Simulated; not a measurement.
# NaRu2: what a guessed cell relaxes into, part 2 of 2

Where does this trial cell of NaRu2 go when cell and atoms are let free?

DFT PBE, scalar-relativistic, plane waves, PAW. The steps go on from the part before.

**4. Spin check on a coarse mesh**

File input.yaml:

```yaml
crystal:
  lattice:
    - [3.4135239093, 0.0, 0.0]
    - [0.0, 3.4135239093, 0.0]
    - [0.0, 0.0, 5.6795860226]
  atoms:
    - { symbol: Na, position: [0.0, 0.0, 0.5] }
    - { symbol: Ru, position: [0.0, 0.0, 0.0], spin: 1.0 }
    - { symbol: Ru, position: [0.5, 0.5, 0.0], spin: 1.0 }
basis:
  ecutwfc: 420
kpoints:
  mp_grid: { grid: [6, 6, 4] }
hamiltonian:
  xc: pbe
scf:
  occupations: { method: gaussian, width: 0.1 }
  lower_state_search: "off"
output:
  forces: true
  stress: true
  eigenvalues: true
  populations: true
magnetization:
  spin_polarized: true
```

Command:

```
dft run input.yaml --threads 1 --pin off --max-ram 2048MiB --backend cpu --events-out ev --progress --plain --runs-dir out
```

Log (excerpt; [...] marks lines left out):

```text
[...]
SCF converged after 20 iterations
Magnetization: 0.2614 μB (20.6307 up, 20.3693 down)
Absolute magnetization: 0.2715 μB (∫|ρ↑−ρ↓|, with the PAW one-centre terms)
Spin contamination: 0.0015 ħ² per cell (⟨S²⟩ above its minimum at these occupations)
Per-site moments (μB) at R_I (Å): [(0.00040998853378052, 1.17141461716125), (0.10294835814435567, 0.9956619354034828), (0.11294603660248377, 0.9956619354034828)]
Free energy (F): -13240.894323 eV
[...]
E sigma→0 (E₀):  -13240.882513 eV
Entropy (-TS):   -0.023619 eV (-7.873 meV/atom)
Fermi energy:    9.922122 eV
[...]
--- Forces (eV/Å), atoms counted from 1 ---
  atom   1  Na    -0.00000000     0.00000000     0.00000000
  atom   2  Ru    -0.00000000    -0.00000000     0.00000000
  atom   3  Ru     0.00000000     0.00000000     0.00000000
[...]
--- Stress (GPa, compression-positive) ---
        0.191585       0.000000       0.000000
        0.000000       0.191585       0.000000
        0.000000       0.000000      -0.050716
  P = ⅓ Tr σ = 0.1108 GPa (1.108 kbar)
--- Band table (eV; the first three rows and the last of 60) ---
  k-point 0 ↑: bands = ["-62.9383", "-62.5338", "-42.2982", "-33.5325", "-33.5325", "-32.6289", "-32.2946", "-32.2725", "-32.2725", "-14.2198", "-14.2198", "-14.1821", "3.7608", "4.0419", "4.3832", "6.3027", "7.1830", "7.1830", "10.1674", "10.2753", "10.8290", "10.8290", "12.1901", [...]
--- Löwdin populations: 3 sites ---
  site symbol       q [e]    m [muB]
     0     Na      8.4893    -0.0050
     1     Ru     16.1940     0.1272
     2     Ru     16.1426     0.1412
  spilling = 0.004247 (of n_electrons = 41.000000)
```

Run time: 6.9 s. Hardware: 1 thread of AMD EPYC 7B13 (Zen 3), shared host; peak memory 0.42 GiB.

Site by site:

```tsv
atom	moment in the atom's sphere (μB)	Löwdin electrons
Na1	0.00	8.49
Ru2	0.10	16.19
Ru3	0.11	16.14
```

The Löwdin counts miss 0.17 of the 41 electrons, which the atomic orbitals do not span, so they are no charges.

The same cell is solved with trial moments on Ru. The largest site moment that stays is 0.11 μB and the cell's total 0.26 μB. The workflow keeps spin only above 0.25 μB on a site, so the next run goes without spin.

**5. Relaxation on the finer mesh**

The end of the coarse run is made exact in the group found at a tolerance of 0.06 Å and reduced to its primitive cell.

File input.yaml:

```yaml
crystal:
  lattice:
    - [3.4135239093, 0.0, 0.0]
    - [0.0, 3.4135239093, 0.0]
    - [0.0, 0.0, 5.6795860226]
  atoms:
    - { symbol: Na, position: [0.0, 0.0, 0.5] }
    - { symbol: Ru, position: [0.0, 0.0, 0.0] }
    - { symbol: Ru, position: [0.5, 0.5, 0.0] }
basis:
  ecutwfc: 420
kpoints:
  mp_grid: { grid: [14, 14, 8] }
hamiltonian:
  xc: pbe
scf:
  occupations: { method: gaussian, width: 0.1 }
output:
  forces: true
  stress: true
  eigenvalues: true
  write_density: true
  write_potential: true
  elf: true
  volumetric_format: npy
relax:
  adjacent_minimum: "off"
  f_tol: 0.01
  max_steps: 80
  cell: { stress_tol: 0.05 }
```

Command:

```
dft run input.yaml --threads 1 --pin off --max-ram 2048MiB --backend cpu --events-out ev --progress --plain --runs-dir out
```

Log (excerpt; [...] marks lines left out):

```text
Warning: RAYON_NUM_THREADS=1 ignored (pool sized by the plan → 1); use --threads N
[...]
[... 4 set-up lines as earlier in the session ...]
[...]
Crystal: 3 atoms, lattice volume = 66.179 Å³
Basis set: ecut = 420 eV, 1295 PW (Γ), exchange–correlation on 48×48×80 points (8 copies of the dense FFT grid, shifted against one another)
Bands: 25, of which v1, the nominal top of the filled ones, is band 21 counted from 1 (20 counted from 0)
[... 1 set-up line as earlier in the session ...]
Space group: P4/mmm (ITA 123), of the structure as read, at distance tolerance 4.0e-5 Å
k-points: 180 of 1568
[...]
SCF iter   1: F=—  HF=-13240.942255 eV  |F-HF|=—  |Δ(HF+E_count)|=         —  Δρ=7.06e-3  dr2=4.13e-2  ethr=1.77e-3  ⟨swp⟩=5.0  Hψ=16716  notcnv=0
[...]
  atom   2  Ru    -0.00000000    -0.00000000     0.00000000
  atom   3  Ru     0.00000000     0.00000000     0.00000000
[...]
--- Stress (GPa, compression-positive) ---
        0.047515       0.000000       0.000000
        0.000000       0.047515       0.000000
        0.000000       0.000000       0.029430
  P = ⅓ Tr σ = 0.0415 GPa (0.415 kbar)
--- Band table (eV; the first three rows and the last of 180) ---
[... band rows left out ...]
[...]
--- Relaxed structure (2 steps of the walk, 2 accepted, 1 SCFs on fresh bases) ---
  F+E_penalty+E_count = -13240.93868956 eV   max|allowed force component| = 7.156e-29 eV/Å   (the final SCF, on the basis selected at the relaxed cell)
  cell:  # Å, volume = 66.1687 Å³
    - [3.411655810506672, 2.0316360996953906e-35, 0.0]
    - [2.0316360996953906e-35, 3.411655810506672, 0.0]
    - [0.0, 0.0, 5.684893022012158]
  atoms:
    - { symbol: Na, position: [-2.846741439344509e-37, 3.6732147604445274e-38, 0.4999999999999999] }
    - { symbol: Ru, position: [-3.6732147604445275e-37, -1.8366073802222634e-38, 0.0] }
    - { symbol: Ru, position: [0.49999999999999994, 0.49999999999999994, 0.0] }
```

It took 27 s on 1 thread of AMD EPYC 7B13 (Zen 3), shared host; peak memory 0.57 GiB.

The steps of the relaxation:

| step | E - E(step 1) (eV/cell) | largest force component (eV/Å) | pressure (GPa) | volume (Å³) |
| --- | --- | --- | --- | --- |
| 1 | 0.0000 | 0.0000 | -0.06 | 66.18 |
| 2 | -0.0001 | 0.0000 | 0.04 | 66.17 |
| 3 | -0.0001 | 0.0000 | 0.04 | 66.17 |

Step 1 is the start. Step 3 repeats the geometry before it on a plane-wave basis chosen anew for that cell, so its energy need not be comparable with the rows above.

|  | before | after | change |
| --- | --- | --- | --- |
| a (Å) | 3.414 | 3.412 | -0.1 % |
| b (Å) | 3.414 | 3.412 | -0.1 % |
| c (Å) | 5.680 | 5.685 | +0.1 % |
| volume (Å³/atom) | 22.06 | 22.06 | 0.0 % |
| shortest distance (Å) | 2.414 | 2.412 | -0.1 % |
| space group (0.01 Å) | P4/mmm | P4/mmm | same |

Forces and stress were held to the start's 16 operations: a distortion of lower symmetry was not tested.

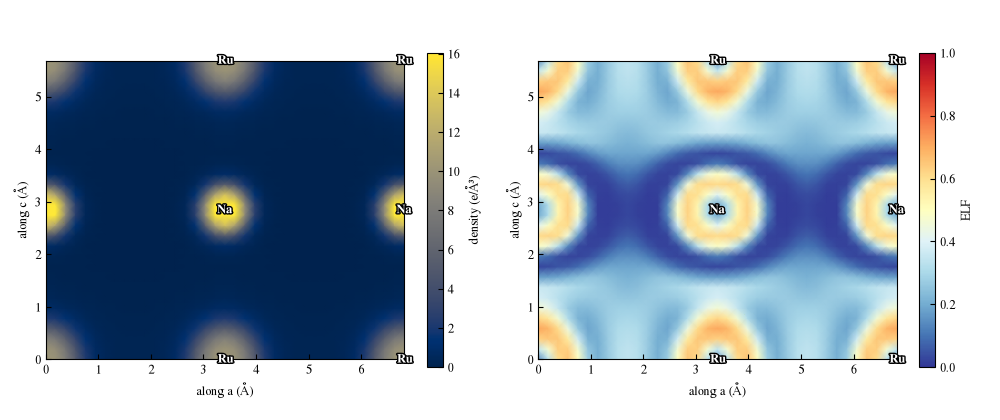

Density (left) and ELF (right) in a lattice plane of the grid's cell (edges 3.41 and 5.68 Å, at 0.000 of the third edge), which holds Na and Ru. Only atoms in the plane are labelled; the density scale stops at 16.04 e/Å³. Both are smooth fields of the valence electrons: close to the nuclei they are not physical.

**6. Variant: xc r2scan, eigensolver.kind davidson**

File input.yaml:

```yaml
crystal:
  lattice:
    - [3.4116558105, 0.0, 0.0]
    - [0.0, 3.4116558105, 0.0]
    - [0.0, 0.0, 5.684893022]
  atoms:
    - { symbol: Na, position: [0.0, 0.0, 0.5] }
    - { symbol: Ru, position: [0.0, 0.0, 0.0] }
    - { symbol: Ru, position: [0.5, 0.5, 0.0] }
basis:
  ecutwfc: 420
kpoints:
  mp_grid: { grid: [14, 14, 8] }
hamiltonian:
  xc: r2scan
scf:
  occupations: { method: gaussian, width: 0.1 }
  eigensolver: { kind: davidson }
output:
  forces: true
  eigenvalues: true
  stress: true
```

Command:

```
dft run input.yaml --threads 1 --pin off --max-ram 2048MiB --backend cpu --events-out ev --progress --plain --runs-dir out
```

Log (excerpt; [...] marks lines left out):

```text
Warning: basis.ecutwfc = 420 eV is below the records' recommended 500 eV, and the density's cutoff is lower with it unless basis.ecutrho_ratio is high enough to keep the records' density cutoff: compare with a run at a higher cutoff
Warning: RAYON_NUM_THREADS=1 ignored (pool sized by the plan → 1); use --threads N
[...]
[... 1 set-up line as earlier in the session ...]
Pseudopotential: Na, paw, valence charge 9, recommended cutoff 500 eV (meta_gga), Na.paw
Pseudopotential: Ru, paw, valence charge 16, recommended cutoff 500 eV (meta_gga), Ru.paw
Functional definition: r2SCAN
[...]
Crystal: 3 atoms, lattice volume = 66.169 Å³
Basis set: ecut = 420 eV, 1295 PW (Γ), exchange–correlation on 96×96×160 points (64 copies of the dense FFT grid, shifted against one another)
Bands: 25, of which v1, the nominal top of the filled ones, is band 21 counted from 1 (20 counted from 0)
[... 2 set-up lines as earlier in the session ...]
k-points: 180 of 1568
[...]
SCF iter   7: F=-13267.161004 eV  HF=-13267.161004 eV  |F-HF|=1.03e-8  |Δ(HF+E_count)|=   9.96e-8  Δρ=3.54e-6  dr2=5.43e-9  dr2_τ=5.13e-10  ethr=3.25e-10  ⟨swp⟩=3.1  Hψ=10067  notcnv=0
the search or the solves at the SCF's close seem to have found levels that the self-consistency loop had missed (the run counts 1). By its estimate they hold under 1e-12 electrons; where the run keeps them, the occupations were computed again with them
[...]
SCF converged after 7 iterations
Free energy (F): -13267.161004 eV
[...]
E sigma→0 (E₀):  -13267.155477 eV
Entropy (-TS):   -0.011053 eV (-3.684 meV/atom)
Fermi energy:    9.894925 eV
[...]
--- Forces (eV/Å), atoms counted from 1 ---
  atom   1  Na    -0.00000000     0.00000000     0.00000000
  atom   2  Ru     0.00000000     0.00000000     0.00000000
  atom   3  Ru     0.00000000     0.00000000     0.00000000
[...]
--- Stress (GPa, compression-positive) ---
       -3.613527       0.000000       0.000000
        0.000000      -3.613527       0.000000
        0.000000       0.000000      -1.040773
  P = ⅓ Tr σ = -2.7559 GPa (-27.559 kbar)
--- Band table (eV; the first three rows and the last of 180) ---
[... band rows left out ...]
[...]
```

It took 22 s on 1 thread of AMD EPYC 7B13 (Zen 3), shared host; peak memory 0.6 GiB.

```tsv
run	ending	energy change	pressure (GPa)	gap (eV)	force (eV/Å)	cycles	time
step 5	converged	-	0.0	0.00	0.00	-	27 s
variant	converged	not comparable	-2.8	0.00	0.00	7	22 s
```

A change of functional puts the total energy on another scale; the pressure goes from 0.0 to -2.8 GPa. The cutoff is under what these potentials recommend, as the log warns, so basis error is mixed in.

**7. Summary of results**

The summary covers parts 1 to 2. Changes of volume or cell count from the first structure of part 1.

| quantity | value |
| --- | --- |
| symmetry at the end (tolerance 0.05 Å) | space group P4/mmm (No. 123) |
| conventional cell | a = 3.412 Å, b = 3.412 Å, c = 5.685 Å, α = 90.00°, β = 90.00°, γ = 90.00° |
| volume | 22.06 Å³/atom |
| energy over the elements | +0.95 eV/atom |
| gap on the mesh | none (metal) |

What this shows: The space group P4/mmm (No. 123) is kept, and the volume per atom grows by 31.5 % from the first guess. With a positive formation energy it can't be a ground state. No finished test with a distortion of lower symmetry is shown, so the end may be a saddle point. Other magnetic orders were not searched.
